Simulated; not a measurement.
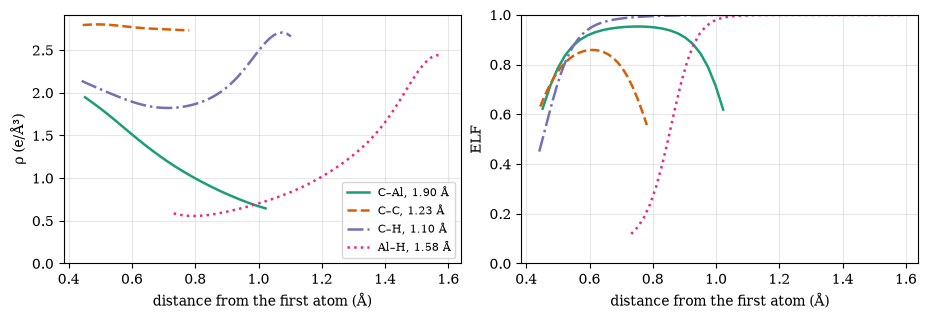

Figure. C₃H₅Al. Electron density and ELF along straight lines between neighbouring atoms. The curves leave out the atomic cores.

Geometry: B3LYP-D3(BJ)/def2-SVP.

Level of theory: isolated molecule in a Gaussian basis; Kohn-Sham density functional theory, functional PBE0.

Input

```
crystal:
  periodic: [false, false, false]
  atoms:
    - {symbol: C, position_ang: [-0.211078, -0.275288, 0.228592]}
    - {symbol: C, position_ang: [-0.000035, -1.247880, 1.291071]}
    - {symbol: C, position_ang: [-0.387424, 0.543680, -0.665691]}
    - {symbol: Al, position_ang: [-0.663757, 1.813815, -2.053972]}
    - {symbol: H, position_ang: [-0.808582, 1.314472, -3.548304]}
    - {symbol: H, position_ang: [-0.389243, -2.240181, 1.009434]}
    - {symbol: H, position_ang: [-0.745497, 3.352892, -1.696285]}
    - {symbol: H, position_ang: [1.074674, -1.359490, 1.511495]}
    - {symbol: H, position_ang: [-0.501388, -0.936901, 2.222471]}
basis:
  gaussian: {orbitals: def2-TZVPD}
hamiltonian: {xc: pbe0}
output: {forces: true, orbitals: {seedname: orbitals}}
```

Command:

```sh
dft run input.yaml --threads 2 --pin off --max-ram 4350MiB --events-out events.jsonl --progress --plain --runs-dir runs
```

> What can be read from the curves?

C–Al (1.90 Å): ρ at the midpoint is about 0.74 e/Å³; the ELF peaks at about 0.95 between the atoms, as expected for a polar covalent bond.
C–C (1.23 Å): ρ at the midpoint is about 2.8 e/Å³; the ELF peaks at about 0.85 between the atoms (a short, multiple covalent bond).
C–H (1.10 Å): the density is about 2 e/Å³ at the midpoint; the ELF climbs to about 1 towards the hydrogen, as it does in any bond to H; an ordinary covalent bond to hydrogen.
Al–H (1.58 Å): the density is about 0.56 e/Å³ at the midpoint; the ELF climbs to about 1 towards the hydrogen.

Time and hardware: the run behind this (9 atoms in its input) took 8.7 s of wall time on 2 threads of Intel Xeon at 2.5 GHz (Skylake/Cascade Lake). The host was shared, and the program was a development build.
